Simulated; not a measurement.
# Dielectric response of LiF (001) films, part 6 of 6

Wanted: ε of rocksalt LiF (001) by finite fields on slabs, and the band edges against the vacuum where run.

Plane-wave DFT, PBEsol, built-in PAW (the session's first sound run).

So far, gap on the k-mesh (eV): step 2 (relaxation, 6 atoms, units 3) 6.94; step 36 (relaxation, 20 atoms, units 10) 6.99; step 38 (the relaxed film, single point, 20 atoms, units 10) 6.99; step 39 (single point, 20 atoms, units 10, field 0.05 V/Å) 6.47; step 40 (atoms held, 20 atoms, units 10, field -0.05 V/Å) 6.47.

## (41) Response with the atoms held, 20 atoms, units 10

This step: plane-wave DFT, PBEsol, built-in PAW; response to a field along the normal, atoms held.

Local field over the applied field, running mean. From the potentials at -0.05 and 0.05 V/Å; running mean over 2.015 Å, taken twice. Local field over applied field against z:

| z (Å) | local field over applied field |
| --- | --- |
| 5.0 | 0.999 |
| 7.5 | 0.817 |
| 10.0 | 0.466 |
| 12.5 | 0.480 |
| 15.0 | 0.480 |
| 17.5 | 0.480 |
| 20.0 | 0.480 |
| 22.5 | 0.480 |
| 25.0 | 0.478 |
| 27.5 | 0.568 |
| 30.0 | 0.983 |

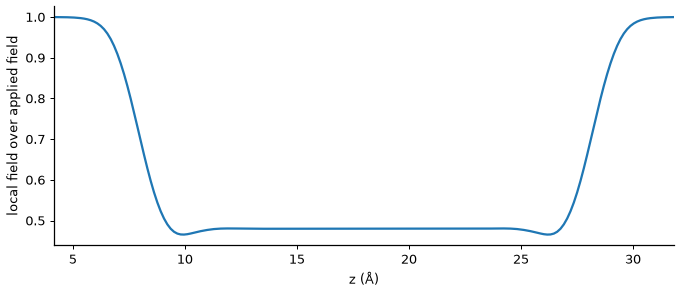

Local field over applied field, plotted against z.

The induced dipole is that of a conductor 10.72 Å thick.

## (42) Electronic ε from the series

This step: plane-wave DFT, PBEsol, built-in PAW; permittivity from the thickness series, atoms held.

Each added layer adds t(1 − 1/ε) to the dipole term, so the slope against thickness gives ε without a choice of where the film ends.

This step gave:

```
slope                : 0.5196
intercept of the fit : 1.366 Å
ε of the interior    : 2.082
```

Table of equivalent conductor thickness by distance between the outer atoms:

| distance between the outer atoms (Å) | equivalent conductor thickness (Å) |
| --- | --- |
| 4.03 | 3.46 |
| 6.03 | 4.50 |
| 8.02 | 5.53 |
| 10.02 | 6.57 |
| 14.01 | 8.64 |
| 18.00 | 10.7 |

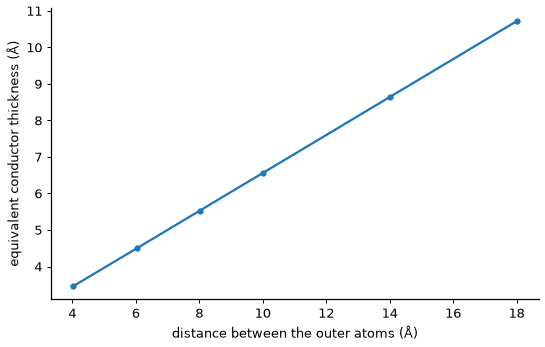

Equivalent conductor thickness against distance between the outer atoms.

By hand, from the thinnest and the thickest film: slope = (10.720 − 3.461) / (18.000 − 4.027) = 0.520, so ε = 1/(1 − 0.520) = 2.08.

## (43) Static ε from the series

This step: plane-wave DFT, PBEsol, built-in PAW; permittivity from the thickness series, atoms relaxed.

The same fit for the relaxed films. The nearer its slope lies to 1, the more ε hangs on small errors.

This step gave:

```
slope                : 0.8845
intercept of the fit : 2.391 Å
ε of the interior    : 8.655
```

The equivalent conductor thickness by distance between the outer atoms:

| distance between the outer atoms (Å) | equivalent conductor thickness (Å) |
| --- | --- |
| 4.03 | 5.96 |
| 8.02 | 9.47 |
| 14.01 | 14.8 |

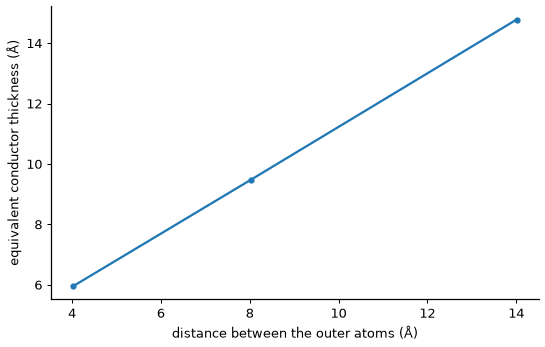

Equivalent conductor thickness, plotted against distance between the outer atoms.

By hand, from the thinnest and the thickest film: slope = (14.784 − 5.958) / (14.008 − 4.027) = 0.884, so ε = 1/(1 − 0.884) = 8.64. One nm of such a film has the capacitance of 3.9/8.64 = 0.45 nm of SiO₂ (its equivalent oxide thickness).

## (44) Varying the input

This step: plane-wave DFT, PBEsol, built-in PAW.

System of this step: LiF (001), 3 units. The cell holds 6 atoms: 3 Li and 3 F. Its edges and angles: a = 2.850 Å, b = 2.850 Å, c = 22.030 Å, α = 90.0°, β = 90.0°, γ = 90.0°. It derives from LiF (rocksalt LiF). Vacuum lies along c.

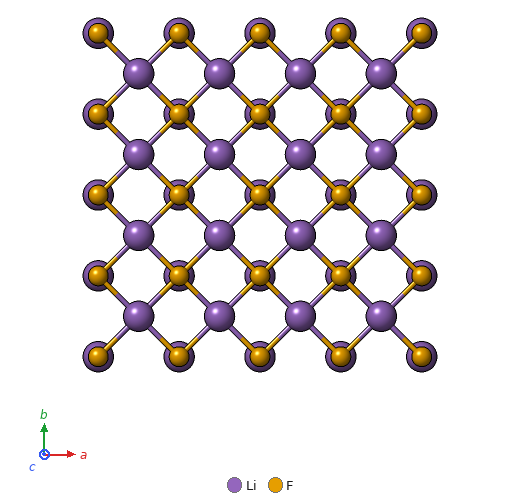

The cell of this step (lithium purple, fluorine orange). 4×4×1 cells are drawn. Some periodic images of atoms are drawn too.

An input spoilt on purpose, to show how the run answers: it repeats the earlier run at 0.05 V/Å, 3 units with efield.amplitude from 0.05 to 5.0, and scf.max_iter set to 60.

Input file input.yaml:

```yaml
crystal:
  lattice:
    - [2.84964033, 0.0, 0.0]
    - [0.0, 2.84964033, 0.0]
    - [0.0, 0.0, 22.03]
  atoms:
    - { symbol: Li, position: [0.5, 0.5, 0.4114486497] }
    - { symbol: F, position: [0.0, 0.0, 0.4086102314] }
    - { symbol: Li, position: [0.0, 0.0, 0.5000000005] }
    - { symbol: F, position: [0.5, 0.5, 0.4999999995] }
    - { symbol: Li, position: [0.5, 0.5, 0.588551351] }
    - { symbol: F, position: [0.0, 0.0, 0.5913897678] }
kpoints:
  mp_grid: { grid: [10, 10, 1] }
hamiltonian:
  xc: pbesol
scf:
  occupations: { method: fixed }
  convergence: { dr2_threshold: 1.0e-10 }
  max_iter: 60
efield:
  axis: 3
  dipole_correction: true
  ramp_position: 0.97
  ramp_width: 0.06
  amplitude: 5.0
output:
  write_potential: true
  write_density: true
  volumetric_format: npy
```

Command:

```
$ dft run input.yaml --threads 4 --pin off --max-ram 8192MiB --backend cpu --events-out ev --progress --plain --runs-dir out
```

Numbers of over 12 decimals in the logs are rounded to 6 here.

Log:

```text
Engine: dft, aarch64-unknown-linux-gnu
Pseudopotentials: kind: paw
Pseudopotential: Li, paw, valence charge 3, recommended cutoff 420 eV (normal), Li.paw
Pseudopotential: F, paw, valence charge 7, recommended cutoff 420 eV (normal), F.paw
Functional definition: PBEsol
  exchange = pbesol_x
  correlation = pbesol_c
Crystal: 6 atoms, lattice volume = 178.894 Å³
Basis set: ecut = 420 eV, 3509 PW (Γ)
Bands: 21, of which v1, the nominal top of the filled ones, is band 15 counted from 1 (14 counted from 0)
Symmetry: 8 space group operations
k-points: 21 of 100
Non-local potential: Li, projectors of the file, l = 0: 3, l = 1: 2, l = 2: 1
Non-local potential: F, projectors of the file, l = 0: 2, l = 1: 2, l = 2: 1
PAW form: soft (Blöchl's): semilocal exchange-correlation on the pseudo side does not see the compensation charge
PAW frozen core: F, regenerated for the run's functional, and the local potential with it (the file was generated under x = pbe(κ = 0.804, μ = 0.219515), c = pbe(β = 0.066725))
PAW one-centre angular grid: Li, 110 points (default); XC on 64 Gauss nodes
PAW one-centre angular grid: F, 110 points (default); XC on 64 Gauss nodes
Initial density: superposition of atomic densities (neutral atoms: chi_scale 0, normalization atom, screened)
Initial wavefunctions: pseudopotential atomic-orbital guess
Functional: x = pbesol(κ = 0.804, μ = 0.123457), c = pbesol(β = 0.046)
SCF iter   1: F=—  HF=-3025.793980 eV  |F-HF|=—  |Δ(HF+E_count)|=         —  Δρ=5.94e-2  dr2=9.66e0  ethr=3.10e-3  p=1.615 e·Å  D=1.63e0 V/Å  ΔV_dip=-35.98 eV  dr2_dipole=1.18e0  V_vac-E_F(+/−)=48.22/9.62 eV  ⟨swp⟩=8.1  Hψ=2673  notcnv=0  defer=83
efield: sawtooth ramp at fractional position 0.9700 (set: `efield.ramp_position`, or a place that a band, a saddle search or an elastic batch's reference lends), width 0.0600; the density the first Hamiltonian is built on has a dipole p = 1.615 e·Å; the dipole correction subtracts the counter field D = 1.63e0 V/Å, which shifts the + side's vacuum level by -35.98 eV against the − side's; the planar-averaged density in the ramp window peaks in size at 2.2e-2 e/Å³
preconditioner: auto → none  [insulator: Δε(μ)=8.957 eV  Ē_g=18.734 eV  n_scr=14 (ndim 8)  ℏωp=13.0 eV  f_vac=0.587  ε∞_Penn≈1.5]
SCF iter   2: F=—  HF=-3035.750271 eV  |F-HF|=—  |Δ(HF+E_count)|=    9.96e0  Δρ=2.14e-1  dr2=5.58e2  ethr=3.10e-3  p=0.851 e·Å  D=8.61e-1 V/Å  ΔV_dip=-18.97 eV  dr2_dipole=2.16e2  V_vac-E_F(+/−)=44.79/-10.09 eV  ⟨swp⟩=6.7  Hψ=1892  notcnv=0  defer=81  κ⁻¹=1.0e0(r=1)
SCF iter   3: F=—  HF=-3024.266813 eV  |F-HF|=—  |Δ(HF+E_count)|=    1.15e1  Δρ=3.23e-2  dr2=4.92e0  ethr=3.10e-3  p=1.739 e·Å  D=1.76e0 V/Å  ΔV_dip=-38.75 eV  dr2_dipole=1.64e0  V_vac-E_F(+/−)=41.13/5.36 eV  ⟨swp⟩=5.9  Hψ=1518  notcnv=0  defer=86  κ⁻¹=2.1e-3(r=2)
[...]
SCF iter   8: F=—  HF=-3023.289510 eV  |F-HF|=—  |Δ(HF+E_count)|=   8.02e-1  Δρ=1.23e-2  dr2=2.90e0  ethr=3.10e-3  p=1.615 e·Å  D=1.63e0 V/Å  ΔV_dip=-35.99 eV  dr2_dipole=1.17e0  V_vac-E_F(+/−)=42.75/4.33 eV  ⟨swp⟩=2.5  Hψ=726  notcnv=0  defer=88  κ⁻¹=4.2e-9(r=7)
SCF iter   9: F=—  HF=-3021.909518 eV  |F-HF|=—  |Δ(HF+E_count)|=    1.38e0  Δρ=3.89e-3  dr2=9.72e-2  ethr=3.10e-3  p=1.255 e·Å  D=1.27e0 V/Å  ΔV_dip=-27.97 eV  dr2_dipole=3.62e-2  V_vac-E_F(+/−)=43.87/-2.08 eV  ⟨swp⟩=3.9  Hψ=1075  notcnv=0  defer=84  κ⁻¹=4.2e-9(r=8)
[...]
SCF iter  54: F=—  HF=-3021.905345 eV  |F-HF|=—  |Δ(HF+E_count)|=   1.16e-6  Δρ=5.24e-5  dr2=4.02e-5  ethr=1.19e-7  p=1.245 e·Å  D=1.26e0 V/Å  ΔV_dip=-27.75 eV  dr2_dipole=1.61e-5  V_vac-E_F(+/−)=43.95/-2.22 eV  ⟨swp⟩=1.0  Hψ=414  notcnv=0  defer=46  κ⁻¹=1.2e-7(r=8)
SCF iter  55: F=—  HF=-3021.905346 eV  |F-HF|=—  |Δ(HF+E_count)|=   1.08e-6  Δρ=3.26e-5  dr2=5.18e-6  ethr=1.19e-7  p=1.245 e·Å  D=1.26e0 V/Å  ΔV_dip=-27.75 eV  dr2_dipole=1.65e-6  V_vac-E_F(+/−)=43.95/-2.22 eV  ⟨swp⟩=1.3  Hψ=440  notcnv=0  defer=40  κ⁻¹=4.8e-8(r=8)
SCF iter  56: F=—  HF=-3021.905348 eV  |F-HF|=—  |Δ(HF+E_count)|=   1.77e-6  Δρ=1.01e-5  dr2=1.15e-7  ethr=1.73e-8  p=1.245 e·Å  D=1.26e0 V/Å  ΔV_dip=-27.75 eV  dr2_dipole=2.99e-9  V_vac-E_F(+/−)=43.95/-2.23 eV  ⟨swp⟩=1.7  Hψ=462  notcnv=0  defer=38  κ⁻¹=5.7e-8(r=8)
SCF iter  57: F=—  HF=-3021.905347 eV  |F-HF|=—  |Δ(HF+E_count)|=   6.47e-7  Δρ=3.37e-5  dr2=1.42e-6  ethr=3.83e-10  p=1.245 e·Å  D=1.26e0 V/Å  ΔV_dip=-27.75 eV  dr2_dipole=7.91e-8  V_vac-E_F(+/−)=43.95/-2.23 eV  ⟨swp⟩=3.7  Hψ=869  notcnv=0  defer=36  κ⁻¹=1.2e-7(r=8)
SCF iter  58: F=—  HF=-3021.905347 eV  |F-HF|=—  |Δ(HF+E_count)|=   3.06e-7  Δρ=5.44e-6  dr2=3.10e-8  ethr=3.83e-10  p=1.245 e·Å  D=1.26e0 V/Å  ΔV_dip=-27.75 eV  dr2_dipole=2.28e-11  V_vac-E_F(+/−)=43.95/-2.23 eV  ⟨swp⟩=22.0  Hψ=4547  notcnv=0  κ⁻¹=2.2e-7(r=8)
SCF iter  59: F=—  HF=-3021.905347 eV  |F-HF|=—  |Δ(HF+E_count)|=   8.07e-9  Δρ=1.51e-6  dr2=9.11e-9  ethr=1.03e-10  p=1.245 e·Å  D=1.26e0 V/Å  ΔV_dip=-27.75 eV  dr2_dipole=2.37e-9  V_vac-E_F(+/−)=43.95/-2.23 eV  ⟨swp⟩=1.8  Hψ=1332  notcnv=0  κ⁻¹=2.6e-7(r=8)
SCF iter  60: F=—  HF=-3021.905347 eV  |F-HF|=—  |Δ(HF+E_count)|=  7.44e-10  Δρ=1.39e-6  dr2=2.99e-9  ethr=3.04e-11  p=1.245 e·Å  D=1.26e0 V/Å  ΔV_dip=-27.75 eV  dr2_dipole=4.81e-10  V_vac-E_F(+/−)=43.95/-2.23 eV  ⟨swp⟩=1.7  Hψ=1378  notcnv=0  κ⁻¹=3.3e-6(r=8)
WARN: efield: at this solve's end the planar-averaged density reaches 8.37e-3 e/Å³ inside the ramp window [0.9246, 0.2763] (bound 1e-5 e/Å³); the window's nearer edge stands 2.91 Å from this solve's nearest atom along the axis. Its free energy, forces, stress, dipole, levels and responses can be off, and this figure does not tell by how much. The cell may have no vacuum along `efield.axis`. A short vacuum, a low `basis.ecutwfc` or `basis.ecutrho_ratio` and negative occupations (`scf.occupations.method`) can put density there. See the manual's quickstart, § The vacuum guard
Error: did not converge after 60 iterations: dr2 = 2.99e-9 (threshold 1.00e-10), under the density mixer `broyden`, which `scf.mixing.algorithm: auto` chose by the deck's other keys (type `scf.mixing.algorithm: broyden` to keep it); at k-index 0, counted from 0 in this SCF's own list of k-points, the highest band that the last eigensolve's fill by count filled, -6.166317 eV, and the lowest that it left empty, -6.1663 [...]
```

Run time: 15 s. Hardware: 4 threads of Arm Neoverse N1, shared host; peak memory 0.34 GiB.

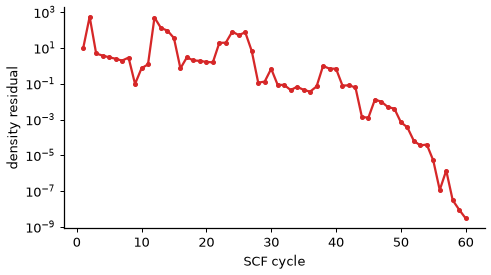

Residual by cycle in this run.

No converged result was reached; the numbers in the log don't describe the system.

After 60 cycles the residual stands at 3.0e-9, still falling. The cap of 60 cycles in the input ended the loop.

The program's message: “Error: did not converge after 60 iterations: dr2 = 2.99e-9 (threshold 1.00e-10), under the density mixer `broyden`, which `scf.mixing.algorithm: auto` chose by the deck's other keys (type `scf.mixing. …”

The fault put into the input: a field far too strong.

## (45) Varying the input: hamiltonian.xc = "pbe"

This step: plane-wave DFT, PBEsol, built-in PAW, but for the change named below.

Another changed input: it repeats the earlier run at 0.05 V/Å, 3 units with hamiltonian.xc from pbesol to pbe.

Changes to input.yaml since step 44:

```diff
@@ -15,3 +15,3 @@
 hamiltonian:
-  xc: pbesol
+  xc: pbe
 scf:
@@ -19,3 +19,2 @@
   convergence: { dr2_threshold: 1.0e-10 }
-  max_iter: 60
 efield:
@@ -25,3 +24,3 @@
   ramp_width: 0.06
-  amplitude: 5.0
+  amplitude: 0.05
 output:
```

Log:

```text
[...]
Crystal: 6 atoms, lattice volume = 178.894 Å³
Basis set: ecut = 420 eV, 3509 PW (Γ)
Bands: 21, of which v1, the nominal top of the filled ones, is band 15 counted from 1 (14 counted from 0)
Symmetry: 8 space group operations
k-points: 21 of 100
[...]
SCF iter   1: F=—  HF=-3050.809767 eV  |F-HF|=—  |Δ(HF+E_count)|=         —  Δρ=6.13e-2  dr2=7.26e0  ethr=3.10e-3  p=0.016 e·Å  D=1.64e-2 V/Å  ΔV_dip=-0.36 eV  dr2_dipole=1.20e-4  V_vac-E_F(+/−)=15.85/15.20 eV  ⟨swp⟩=5.4  Hψ=2026  notcnv=0  defer=80
[...]
SCF iter  12: F=-3048.220234 eV  HF=-3048.220234 eV  |F-HF|=2.27e-11  |Δ(HF+E_count)|=  4.55e-11  Δρ=9.50e-8  dr2=8.95e-12  ethr=1.00e-12  p=0.008 e·Å  D=7.80e-3 V/Å  ΔV_dip=-0.17 eV  dr2_dipole=8.19e-19  V_vac-E_F(+/−)=8.00/7.17 eV  ⟨swp⟩=2.0  Hψ=839  notcnv=0
SCF 1 converged in 12 iterations: F = -3048.220234 eV  dr2 = 8.95e-12
[...]
SCF converged after 12 iterations
[...]
Free energy (F): -3048.220234 eV
[...]
Internal energy: -3048.220234 eV  (E = F + TS)
E sigma→0 (E₀):  -3048.220234 eV
Fermi energy:    -5.208731 eV
Dipole field:    D = 0.007801 V/Å  (p = 0.007712 e·Å, saw-weighted, corrected)
Work function:   not extracted (applied field tilts the vacuum); planar V_es + V_field profile in the machine report
[...]
--- Band table (eV; the first three rows and the last of 21) ---
  k-point 0: bands = [... 11 lower, -5.5447, -5.5447, -5.3298, -5.3298, 1.4673, 1.7490, 2.4744, 3.3106, ... 2 higher]
  k-point 1: bands = [... 11 lower, -5.5193, -5.4962, -5.4368, -5.3176, 1.6463, 1.9248, 2.6596, 3.4893, ... 2 higher]
  k-point 2: bands = [... 11 lower, -5.7573, -5.4531, -5.4527, -5.2873, 2.1688, 2.4408, 3.2111, 4.0204, ... 2 higher]
  k-point 20: bands = [... 11 lower, -6.5327, -6.4608, -5.7257, -5.5808, 8.9648, 9.1481, 9.4018, 9.4018, ... 2 higher]
```

It took 5.6 s on 4 threads; peak memory 0.39 GiB; 21 s of CPU time.

This step gave:

| Quantity | Value |
| --- | --- |
| gap on the k-mesh | 6.676 eV |
| dipole along the normal | 0.007712 e·Å |

| quantity | this run | earlier run | difference |
| --- | --- | --- | --- |
| dipole along the normal (e·Å) | 0.007712 | 0.007766 | -5.4e-5 |
| gap on the k-mesh (eV) | 6.676 | 6.783 | -0.11 |

What moves beyond 0.01 in its unit (for the dipole 0.5 % and 5e-5 e·Å): gap on the k-mesh (-0.107 eV) and dipole along the normal (-5.4e-05 e·Å).

## (46) Results

- electronic ε from the thickness series: 2.08
- static ε from the thickness series: 8.65
- local electronic ε, middle of 10 units: 2.08

**Reading.** The films give an electronic ε of 2.08 and a static ε of 8.65. The slope of the series and the field inside the thickest film give 2.08 and 2.08, in agreement. Ions raise ε from 2.08 to 8.65. The in-plane lattice constants are held at typed bulk values. Semilocal functionals tend to overestimate the electronic ε a little.

[Logs are printed without paths, hosts, clocks, repeated set-up lines and the standing remarks that a program may print on its own settings, such as how far it seeks lower states.]

[Hosts, paths, dates, database ids (printed as entryN), source tags and the programs' standing remarks are cut or masked in the printed files.]

[Maps of the electrostatic potential energy from the program leave out the sawtooth potential of an applied field or a dipole correction, so their vacuum need not be flat; planar profiles and work functions include it.]
